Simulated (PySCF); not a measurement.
CS: geometry relaxation

CS (carbon monosulfide), computed with PBE0-D3(BJ)/ma-def2-SVP geometry optimisation, gas phase (PySCF 2.14.0).

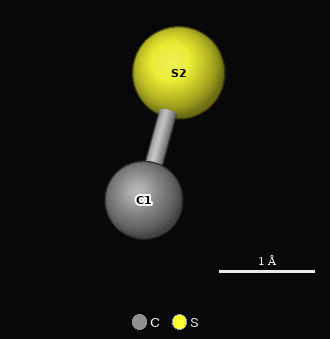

The structure as given in the input (ball-and-stick view, seen at an oblique angle; atoms are numbered from 1 in the order of the input). Bond lengths as drawn: C–S 1.52 Å.

Results in brief

| quantity | value |
| --- | --- |
| outcome | converged |
| total energy | −435.868849 hartree |
| dipole moment | 1.86 D |
| point group | Cinfv |
| hardware | 1 CPU thread, shared host |
| wall time | 0.81 s |
| peak memory | 0.25 GiB |

Input file
```
{"job": {"xc": "PBE0", "basis": "ma-def2-SVP", "d3": "d3bj", "grid": 1, "kind": "geom"}, "charge": 0, "multiplicity": 1}
C      0.763268    -0.006656    -0.004635
S     -0.757755     0.009193    -0.023662
```

The first line tells a small driver script what to run in PySCF; the rest is the geometry in Å.

Launched with:
```bash
OMP_NUM_THREADS=1 python <driver script> task.json out
```

Log
```
step   0  E = -435.86862498  max force = 0.016776
step   1  E = -435.86884839  max force = 0.000442
step   2  E = -435.86884852  max force = 0.000015
optimisation converged
```

Trajectory as extended XYZ (Å, eV, eV/Å), 3 frames, from step=0 to step=2
```
2
Properties=species:S:1:pos:R:3:forces:R:3 step=0 energy=-11860.58941
C     0.7633   -0.0067   -0.0046    0.8626  -0.0091   0.0109
S    -0.7578    0.0092   -0.0237   -0.8626   0.0091  -0.0109
2
Properties=species:S:1:pos:R:3:forces:R:3 step=1 energy=-11860.59549
C     0.7701   -0.0067   -0.0045    0.0227  -0.0004   0.0004
S    -0.7649    0.0094   -0.0238   -0.0227   0.0004  -0.0004
2
Properties=species:S:1:pos:R:3:forces:R:3 step=2 energy=-11860.59549
C     0.7703   -0.0068   -0.0043    0.0008  -0.0001   0.0001
S    -0.7651    0.0095   -0.0240   -0.0008   0.0001  -0.0001
```

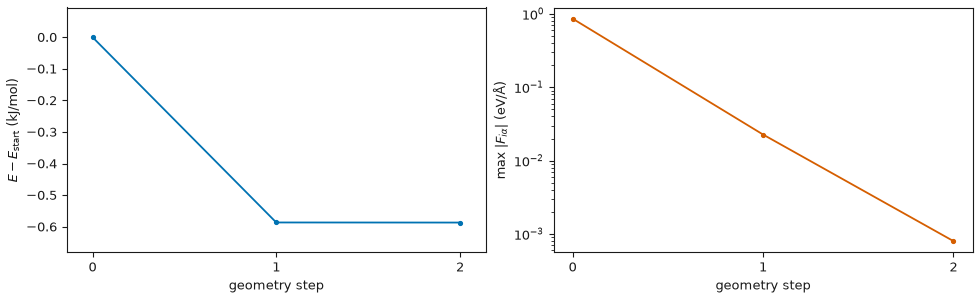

Progress of the relaxation, step by step (steps are counted from 0). The largest moves after the best rigid fit, 0.007 Å, are those of C1 and S2. Largest moves by element: C 0.007 Å, S 0.007 Å. Distances before and after: C1–S2 1.521 → 1.536 Å. Over 2 geometry steps the energy falls by 0.59 kJ/mol. The largest force component goes from 0.86 to 0.0008 eV/Å. (Atoms are counted from 1 in the order of the input.)

Hardware used: one thread of Arm Neoverse V2. The machine was shared with other jobs.
